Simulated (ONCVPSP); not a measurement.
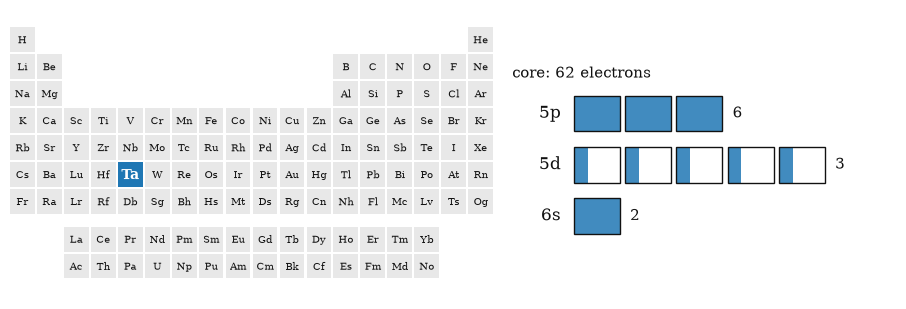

**Figure 1.** Left, the place of tantalum in the periodic table; right, the valence shells of the reference configuration: a box for each of the 2l + 1 orbitals, shaded by the share of the shell that is filled, with the electron count at the right.

# Run report: Ta, pseudopotential generation

System: tantalum (Ta, Z = 73), core [Kr] 4d10 4f14 5s2, reference valence 5p6 5d3 6s2, valence charge 11.
Method: ONCV potential, LDA (Perdew-Zunger), fully relativistic, made with ONCVPSP 4.0.1.

## Key numbers

- outcome: generated, with a ghost state
- cutoffs needed: 32 Ha and 57 Ha (the cutoffs at which the residual kinetic energy of the hardest occupied pseudo-wave falls to 1 and 0.1 mHa per electron)
- ghost test: GHOST(-) flagged for s at -125.9 eV; no localised positive-energy state flagged
- configuration tests: 1 of 4 tests not solved
- largest excitation error among the tests solved: -31 meV (all-electron minus pseudo) for 5p6 5d4 6s0
- range over which the phases arctan(r R′/R) at the test radius agree within 0.05 rad (a looser test near the poles than one of phase shifts): s: between about -2.3 and 3.1 Ha; p3/2: over the whole range computed; p1/2: up to about 0.6 Ha; d5/2: over the whole range computed; d3/2: over the whole range computed; f7/2: not judged, local potential alone; f5/2: not judged, local potential alone
- hardware: 1 CPU thread, shared host
- wall time: 5.6 s

## Notes

The potential has a bound ghost state, so it can't be used as it stands. Warnings of the program, in the generation or the tests: psatom_r: WARNING lschvkbb convergence error n,l,kap,iter= 1 0 -1.

## The input
```
# ATOM AND REFERENCE CONFIGURATION
# atsym  z   nc   nv     iexc    psfile
  Ta 73.00   11    3        3      upf
#
#   n    l    f
    1    0    2.00
    2    0    2.00
    2    1    6.00
    3    0    2.00
    3    1    6.00
    3    2   10.00
    4    0    2.00
    4    1    6.00
    4    2   10.00
    4    3   14.00
    5    0    2.00
    5    1    6.00
    5    2    3.00
    6    0    2.00
#
# PSEUDOPOTENTIAL AND OPTIMIZATION
# lmax
    2
#
#   l,   rc,      ep,       ncon, nbas, qcut
    0    2.25    0.00    4    8    3.20
    1    1.95    0.00    4    7    6.30
    2    2.00    0.00    4    8    4.20
#
# LOCAL POTENTIAL
# lloc, lpopt,  rc(5),   dvloc0
    4    1    1.85    3.00
#
# VANDERBILT-KLEINMAN-BYLANDER PROJECTORs
# l, nproj, debl
    0    2    1.00
    1    1    0.50
    2    2    3.70
#
# MODEL CORE CHARGE
# icmod, fcfact, rcfact
    0    0.00    0.00
#
# LOG DERIVATIVE ANALYSIS
# epsh1, epsh2, depsh
   -3.00    5.00    0.02
#
# OUTPUT GRID
# rlmax, drl
    6.00    0.01
#
# TEST CONFIGURATIONS
# ncnf
    4
# nvcnf
#   n    l    f
    3
    5    1    6.00
    5    2    3.00
    6    0    1.00
#
    3
    5    1    6.00
    5    2    3.00
    6    0    0.00
#
    3
    5    1    6.00
    5    2    2.00
    6    0    0.00
#
    3
    5    1    6.00
    5    2    4.00
    6    0    0.00
#
```

Launched with:
```bash
oncvpspr.x < Ta.dat > Ta.out
```

## The program's output (extracts)
```
ONCVPSP  (Optimized Norm-Conservinng Vanderbilt PSeudopotential)
relativistic version 4.0.1

#   n    l    f        energy (Ha)
    1    0    2.00    -2.4703727D+03
    2    0    2.00    -4.2419917D+02
    2    1    6.00    -3.5887809D+02    -4.0550970D+02
    3    0    2.00    -9.7151377D+01
    3    1    6.00    -7.8796986D+01    -8.8833171D+01
    3    2   10.00    -6.2525665D+01    -6.4713387D+01
    4    0    2.00    -1.9781793D+01
    4    1    6.00    -1.4035042D+01    -1.6354575D+01
    4    2   10.00    -7.9694058D+00    -8.3955047D+00
    4    3   14.00    -8.8115298D-01    -9.5413082D-01
    5    0    2.00    -2.6834221D+00
    5    1    6.00    -1.3625030D+00    -1.6872914D+00
    5    2    3.00    -1.3081866D-01    -1.5252634D-01
    6    0    2.00    -2.0661394D-01

Reference configufation results
  iterations    31
  all-electron total energy (Ha)   -1.56166540D+04

Begin loop to  construct optimized pseudo wave functions
and semi-local pseudopoentials for all angular momenta

   Wellstate for l =  0  n =  7 kap= -1
     eigenvalue =   0.7934
     asymptotic potential =   1.2934
     half-point radius =  4.3553

Calculating optimized projector #   1

 for l=   0

    Fraction of norm inside rc  0.176848
    Optimizing pswf for qcut=   3.21 a_B^-1,  ecut=   5.15 Ha
    Residual kinetic energy error=  8.09D-04 Ha

    Energy error per electron        Cutoff
         Ha          eV             Ha
         0.01000     0.27211        1.83
         0.00100     0.02721        3.80
         0.00010     0.00272       31.11
         0.00001     0.00027       39.03

Calculating optimized projector #   2

 for l=   0

    Fraction of norm inside rc  0.205017
    Optimizing pswf for qcut=   3.21 a_B^-1,  ecut=   5.15 Ha
    Residual kinetic energy error=  9.53D-05 Ha

    Energy error per electron        Cutoff
         Ha          eV             Ha
         0.01000     0.27211        3.41
         0.00100     0.02721        4.26
         0.00010     0.00272        5.76
         0.00001     0.00027       43.52

Calculating optimized projector #   1

 for l=   1

    Fraction of norm inside rc  0.901159
    Optimizing pswf for qcut=   6.30 a_B^-1,  ecut=  19.82 Ha
    Residual kinetic energy error=  3.66D-06 Ha

    Energy error per electron        Cutoff
         Ha          eV             Ha
         0.01000     0.27211        7.79
         0.00100     0.02721        9.83
         0.00010     0.00272       11.86
         0.00001     0.00027       17.87

Calculating optimized projector #   1

 for l=   1

    Fraction of norm inside rc  0.940473
    Optimizing pswf for qcut=   6.30 a_B^-1,  ecut=  19.82 Ha
    Residual kinetic energy error=  2.15D-07 Ha

    Energy error per electron        Cutoff
         Ha          eV             Ha
         0.01000     0.27211        9.72
         0.00100     0.02721       12.52
         0.00010     0.00272       14.79
         0.00001     0.00027       16.56

   Wellstate for l =  2  n =  7 kap= -3
     eigenvalue =   3.5692
     asymptotic potential =   4.0692
     half-point radius =  3.1288

Calculating optimized projector #   1

 for l=   2

    Fraction of norm inside rc  0.476693
    Optimizing pswf for qcut=   4.20 a_B^-1,  ecut=   8.83 Ha
    Residual kinetic energy error=  7.64D-03 Ha

    Energy error per electron        Cutoff
         Ha          eV             Ha
         0.01000     0.27211        8.50
         0.00100     0.02721       26.56
         0.00010     0.00272       55.60
         0.00001     0.00027       64.22

Calculating optimized projector #   2

 for l=   2

    Fraction of norm inside rc  0.191085
    Optimizing pswf for qcut=   4.20 a_B^-1,  ecut=   8.83 Ha
    Residual kinetic energy error=  1.01D-01 Ha

    Energy error per electron        Cutoff
         Ha          eV             Ha
         0.01000     0.27211       11.50
         0.00100     0.02721       24.76
         0.00010     0.00272       59.69
         0.00001     0.00027       72.19

   Wellstate for l =  2  n =  7 kap=  2
     eigenvalue =   3.5475

Calculating optimized projector #   1

 for l=   2

    Fraction of norm inside rc  0.516248
    Optimizing pswf for qcut=   4.20 a_B^-1,  ecut=   8.83 Ha
    Residual kinetic energy error=  1.04D-02 Ha

    Energy error per electron        Cutoff
         Ha          eV             Ha
         0.01000     0.27211        8.95
         0.00100     0.02721       32.14
         0.00010     0.00272       56.86
         0.00001     0.00027       65.82

Calculating optimized projector #   2

 for l=   2

    Fraction of norm inside rc  0.199197
    Optimizing pswf for qcut=   4.20 a_B^-1,  ecut=   8.83 Ha
    Residual kinetic energy error=  1.22D-01 Ha

    Energy error per electron        Cutoff
         Ha          eV             Ha
         0.01000     0.27211       11.91
         0.00100     0.02721       26.82
         0.00010     0.00272       62.99
         0.00001     0.00027       73.85

Construct Vanderbilt / Kleinmman-Bylander projectors

B matrix Hermiticity error, ll=  0  kap= -1
   1   2    5.4714D-05

  Orthonormal projector coefficients -6.7715E+00  1.5758E+00

B matrix Hermiticity error, ll=  2  kap= -3
   1   2   -3.1076D-04

  Orthonormal projector coefficients -1.7162E+00 -9.7116E-01

B matrix Hermiticity error, ll=  2  kap=  2
   1   2   -3.2820D-04

  Orthonormal projector coefficients -1.9020E+00 -1.1346E+00

 Orthonormal scalar projector coefficients, l =  1
 -2.0057E+00 -6.2593E-03

 Orthonormal spin-orbit projector coefficients, l =  1
  5.4960E-01 -4.5685E-02

 Orthonormal scalar projector coefficients, l =  2
 -1.7899E+00 -1.0369E+00 -1.9245E-04 -8.3037E-05

 Orthonormal spin-orbit projector coefficients, l =  2
  8.8759E-02  5.4304E-02 -1.9038E-03 -1.4366E-03

Pseudoatom total energy  -38.162535

Diagnostic tests using Vanderbilt-Kleinman-Bylander pseudopotentials
  relativistic with J = L +/- 1/2 projectors

   l  kap   rcore       rmatch      e in        delta e    norm test   slope test

   0  -1   2.2581781   2.3267413  -0.2066139   0.0000003   1.0000342   1.0000291
run_diag_r: lschvkbbe ERROR   2   0  -1  60  7.93386053E-01  6.64047448E-01
   0  -1   2.2581781   2.3267413   0.7933861  -0.1293386   0.1770865   0.2322426

   1  -2   1.9561703   2.0155638  -1.3625030  -0.0000020   0.9999959   1.0000023
   1   1   1.9561703   2.0155638  -1.6872914   0.0000001   1.0000005   0.9999960

   2  -3   2.0035426   2.0643745  -0.1308187  -0.0000025   1.0000480   1.0000646
   2   2   2.0035426   2.0643745  -0.1525263   0.0000038   1.0000578   1.0000350
   2  -3   2.0035426   2.0643745   3.5691813   0.0000837   1.0001913   1.0001913
   2   2   2.0035426   2.0643745   3.5446200   0.0000848   1.0001877   1.0001877

Diagnostic tests using Vanderbilt-Kleinman-Bylander pseudopotentials
  relativistic with scalar and spin-orbit non-local projectors

   l  kap   rcore       rmatch      e in        delta e    norm test   slope test

   0  -1   2.2581781   2.3267413  -0.2066139   0.0000003   1.0000342   1.0000291
run_diag_r: lschvkbbe ERROR   2   0  -1  60  7.93386053E-01  6.64047448E-01
   0  -1   2.2581781   2.3267413   0.7933861  -0.1293386   0.1770865   0.2322426

   1  -2   1.9561703   2.0155638  -1.3625030  -0.0000020   0.9999959   1.0000023
   1   1   1.9561703   2.0155638  -1.6872914   0.0000001   1.0000005   0.9999960

   2  -3   2.0035426   2.0643745  -0.1308187   0.0000106   1.0000585   1.0001862
   2   2   2.0035426   2.0643745  -0.1525263   0.0000177   1.0000659   1.0001346
   2  -3   2.0035426   2.0643745   3.5691813   0.0000872   1.0001897   1.0001897
   2   2   2.0035426   2.0643745   3.5446200   0.0000887   1.0001861   1.0001861

Ghost test for J = L + 1/2

 Testing for bound ghosts
   n   l    E NL Schr. Eq   E Basis Diag.   E Cutoff

       0                       -4.625155     50.87  WARNING - GHOST(-)
   1   0       -0.206614       -0.198121     50.87

   2   1       -1.362505       -1.362502     40.90

   3   2       -0.130821       -0.124976     85.69

 Testing for highly-localized positive-energy ghosts
       l    <radius>/rc     E Basis Diag.   E Cutoff

Ghost test for J = L - 1/2

 Testing for bound ghosts
   n   l    E NL Schr. Eq   E Basis Diag.   E Cutoff

       0                       -4.625155     50.87  WARNING - GHOST(-)
   1   0       -0.206614       -0.198121     50.87

   2   1       -1.687291       -1.687290     40.90

   3   2       -0.152523       -0.148048     85.69

 Testing for highly-localized positive-energy ghosts
       l    <radius>/rc     E Basis Diag.   E Cutoff

Test configuration 0

   n   l kap    f        eae           eps        diff
   1   0  -1  2.0000-2470.37270306
   2   0  -1  2.0000 -424.19916861
   2   1  -2  4.0000 -358.87808688
   2   1   1  2.0000 -405.50969603
   3   0  -1  2.0000  -97.15137698
   3   1  -2  4.0000  -78.79698566
   3   1   1  2.0000  -88.83317150
   3   2  -3  6.0000  -62.52566473
   3   2   2  4.0000  -64.71338665
   4   0  -1  2.0000  -19.78179308
   4   1  -2  4.0000  -14.03504207
   4   1   1  2.0000  -16.35457538
   4   2  -3  6.0000   -7.96940579
   4   2   2  4.0000   -8.39550469
   4   3  -4  8.0000   -0.88115298
   4   3   3  6.0000   -0.95413082
   5   0  -1  2.0000   -2.68342206
   5   1  -2  4.0000   -1.36250298   -1.36250497   -1.98E-06
   5   1   1  2.0000   -1.68729143   -1.68729135    7.55E-08
   5   2  -3  1.8000   -0.13081866   -0.13082114   -2.47E-06
   5   2   2  1.2000   -0.15252634   -0.15252253    3.82E-06
   6   0  -1  2.0000   -0.20661394   -0.20661367    2.68E-07

    Total energies and differences
      AE_ref= -1.56166540E+04  AE_tst= -1.56166540E+04  dif=  0.00E+00
      PS_ref= -3.81625349E+01  PS_tst= -3.81625349E+01  dif=  4.26E-14
      PSP excitation error= -4.26E-14

Test configuration 1

   n   l kap    f        eae           eps        diff
   1   0  -1  2.0000-2470.64278141
   2   0  -1  2.0000 -424.46722903
   2   1  -2  4.0000 -359.14618783
   2   1   1  2.0000 -405.77793791
   3   0  -1  2.0000  -97.41944889
   3   1  -2  4.0000  -79.06505754
   3   1   1  2.0000  -89.10125001
   3   2  -3  6.0000  -62.79362428
   3   2   2  4.0000  -64.98134150
   4   0  -1  2.0000  -20.04990815
   4   1  -2  4.0000  -14.30313326
   4   1   1  2.0000  -16.62267988
   4   2  -3  6.0000   -8.23741312
   4   2   2  4.0000   -8.66352289
   4   3  -4  8.0000   -1.14905696
   4   3   3  6.0000   -1.22204113
   5   0  -1  2.0000   -2.95118424
   5   1  -2  4.0000   -1.63047570   -1.62838367    2.09E-03
   5   1   1  2.0000   -1.95523314   -1.95262499    2.61E-03
   5   2  -3  1.8000   -0.38607206   -0.38565029    4.22E-04
   5   2   2  1.2000   -0.40972809   -0.40925499    4.73E-04
   6   0  -1  1.0000   -0.43770689   -0.43782547   -1.19E-04

    Total energies and differences
      AE_ref= -1.56166540E+04  AE_tst= -1.56163341E+04  dif=  3.20E-01
      PS_ref= -3.81625349E+01  PS_tst= -3.78426098E+01  dif=  3.20E-01
      PSP excitation error= -6.40E-05

Test configuration 2

   n   l kap    f        eae           eps        diff
   1   0  -1  2.0000-2470.95533030
   2   0  -1  2.0000 -424.77699741
   2   1  -2  4.0000 -359.45601959
   2   1   1  2.0000 -406.08797542
   3   0  -1  2.0000  -97.72883117
   3   1  -2  4.0000  -79.37443681
   3   1   1  2.0000  -89.41066232
   3   2  -3  6.0000  -63.10291052
   3   2   2  4.0000  -65.29063230
   4   0  -1  2.0000  -20.35934289
   4   1  -2  4.0000  -14.61256377
   4   1   1  2.0000  -16.93210714
   4   2  -3  6.0000   -8.54674933
   4   2   2  4.0000   -8.97286817
   4   3  -4  8.0000   -1.45809723
   4   3   3  6.0000   -1.53110517
   5   0  -1  2.0000   -3.25950129
   5   1  -2  4.0000   -1.93766401   -1.93254199    5.12E-03
   5   1   1  2.0000   -2.26309356   -2.25676229    6.33E-03
   5   2  -3  1.8000   -0.67417105   -0.67285709    1.31E-03
   5   2   2  1.2000   -0.70007505   -0.69864509    1.43E-03
   6   0  -1  0.0000   -0.68962317   -0.68962317    0.00E+00

    Total energies and differences
      AE_ref= -1.56166540E+04  AE_tst= -1.56157716E+04  dif=  8.82E-01
      PS_ref= -3.81625349E+01  PS_tst= -3.72799226E+01  dif=  8.83E-01
      PSP excitation error= -1.94E-04

Test configuration 3

psatom_r: WARNING lschvkbb convergence error n,l,kap,iter=   1   0  -1

+
ea(ii),et,emin,emax -8.170885E-01 -8.353777E-01 -8.353777E-01 -8.353777E-01
run_config_r: WARNING for fully non-local PS atom,
 WARNING no output for configuration 4

Test configuration 4

   n   l kap    f        eae           eps        diff
   1   0  -1  2.0000-2470.56447348
   2   0  -1  2.0000 -424.38491144
   2   1  -2  4.0000 -359.06394321
   2   1   1  2.0000 -405.69594695
   3   0  -1  2.0000  -97.33819868
   3   1  -2  4.0000  -78.98381304
   3   1   1  2.0000  -89.01996417
   3   2  -3  6.0000  -62.71199889
   3   2   2  4.0000  -64.89967946
   4   0  -1  2.0000  -19.96840727
   4   1  -2  4.0000  -14.22142585
   4   1   1  2.0000  -16.54112518
   4   2  -3  6.0000   -8.15541312
   4   2   2  4.0000   -8.58158450
   4   3  -4  8.0000   -1.06720655
   4   3   3  6.0000   -1.14015708
   5   0  -1  2.0000   -2.86998638
   5   1  -2  4.0000   -1.55540266   -1.54989756    5.51E-03
   5   1   1  2.0000   -1.87710572   -1.87006374    7.04E-03
   5   2  -3  2.4000   -0.33540897   -0.33489932    5.10E-04
   5   2   2  1.6000   -0.35701976   -0.35640302    6.17E-04
   6   0  -1  0.0000   -0.40841397   -0.40841397    0.00E+00

    Total energies and differences
      AE_ref= -1.56166540E+04  AE_tst= -1.56162805E+04  dif=  3.74E-01
      PS_ref= -3.81625349E+01  PS_tst= -3.77878510E+01  dif=  3.75E-01
      PSP excitation error= -1.14E-03
```

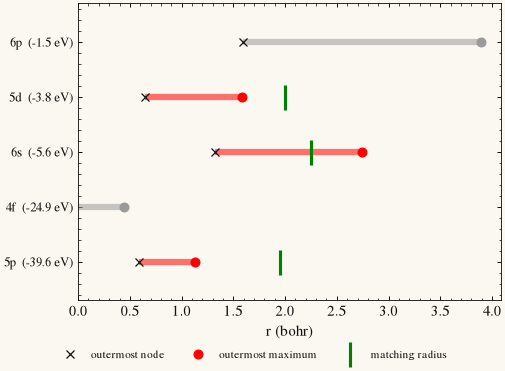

**Figure 2.** Outer shells of the all-electron reference atom: each bar runs from the outermost node (or the nucleus) to the outermost maximum of u(r); the tick is the radius chosen for the pseudo-wave. Shells without a tick have no pseudo-wave of their own. Levels, nodes and maxima are from ld1.x, scalar-relativistic.

- Radii against the shells: 5p: 1.95 bohr, outside the maximum; 6s: 2.25 bohr, between node and maximum; 5d: 2.00 bohr, outside the maximum.

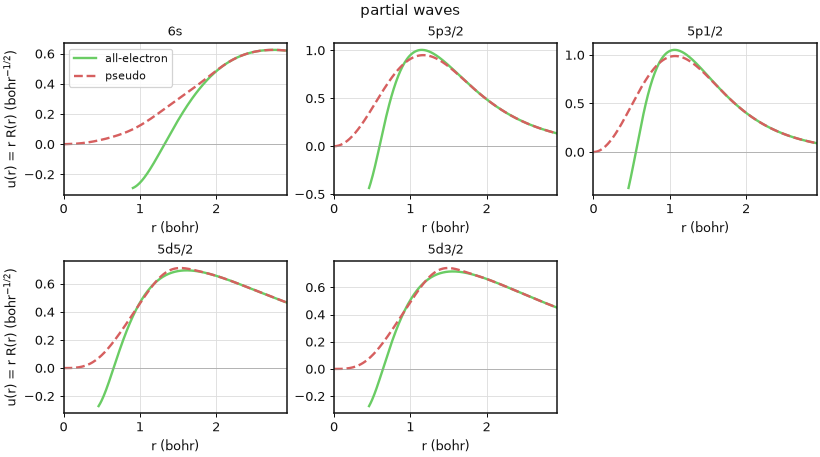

**Figure 3.** Partial waves u(r) = r R(r), all-electron (solid) and pseudo (dashed). The innermost oscillations of some all-electron curves aren't drawn. Reference configuration 5p6 5d3 6s2.

- Matching radii: 6s at 2.25 bohr; 5p3/2 at 1.95 bohr; 5p1/2 at 1.95 bohr; 5d5/2 at 2.00 bohr; 5d3/2 at 2.00 bohr. The curves merge smoothly, so the plot gives these only roughly.
- Nodes of the pseudo-waves: 6s has no node; 5p3/2 has no node; 5p1/2 has no node; 5d5/2 has no node; 5d3/2 has no node.
- Cutoffs needed: 32 Ha (loose) and 57 Ha (tight), as the cutoffs at which the residual kinetic energy of the hardest occupied pseudo-wave falls to 1 and 0.1 mHa per electron. The potential isn't sound: its ghost test gives GHOST(-) flagged for s at -125.9 eV; no localised positive-energy state flagged.

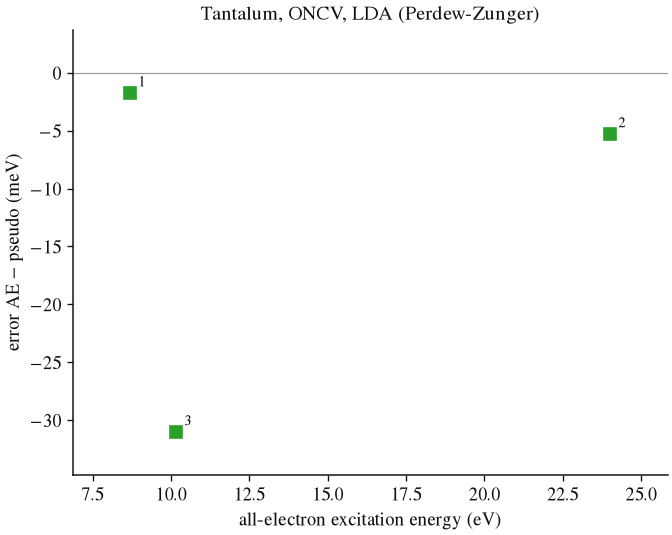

**Figure 4.** Errors, all-electron minus pseudo, of the energies of valence configurations relative to the unpolarised reference 5p6 5d3 6s2. Points: 1 = 5p6 5d3 6s1; 2 = 5p6 5d3 6s0; 3 = 5p6 5d4 6s0. Not all tests gave a result: 1 of 4 tests not solved.

- Worst configuration: 5p6 5d4 6s0 (charge +1): the error is -31 meV on an all-electron energy of +10.16 eV relative to the reference, or 0.31 %.
- Errors in meV: 5p6 5d3 6s1: -1.7; 5p6 5d3 6s0: -5.3; 5p6 5d4 6s0: -31.
